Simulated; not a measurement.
# Band gap in an electric field: 1T-MgI₂ four layers, AA

Runs of 1T-MgI₂ four layers, AA, by PBE; each point is a run of its own. Spin–orbit coupling is left out.

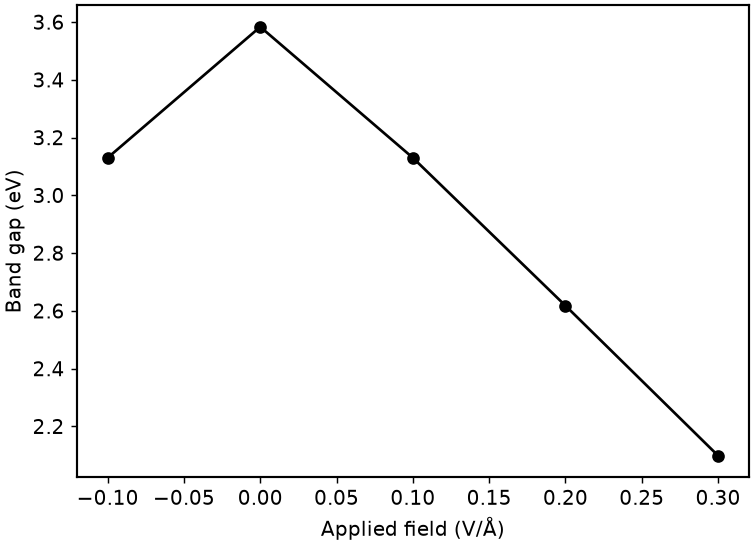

Without a field the gap is 3.58 eV; at 0.3 V/Å it is 2.10 eV.

Unless a measurement is named, the values are calculated.

Wall times in the study that this comes from, which may hold more runs than are used here (PBE-D3(BJ), MgI2, 12 atoms, k-mesh 12×12×1, cutoff 420 eV), all on 4 threads of AMD EPYC 9R14 (Zen 4), shared host:

| run | runs | wall time |
| --- | --- | --- |
| SCF, bands and DOS | 1 | 58 s |
| SCF and bands | 4 | 57 to 60 s each |
